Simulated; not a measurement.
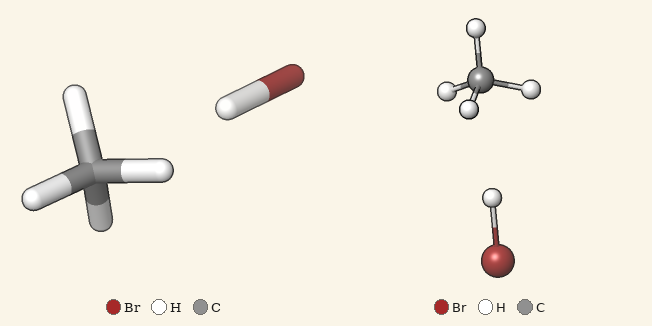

Both panels show the same species.

The geometry was computed by an optimisation with PBE-D4/def2-SVP. No frequency run is at hand to confirm it as a minimum.

Description:

It has 7 atoms: 1 carbon, 5 hydrogen and 1 bromine (CH₅Br). As SMILES it reads `Br.C`. Judged by distances it falls into 2 fragments: HBr, CH4. It has no ring. Coordination: 1 C tetrahedral.

Timing: the calculation behind this (7 atoms in its input) took 19 s on 2 threads (processor not recorded). The program was a development build.
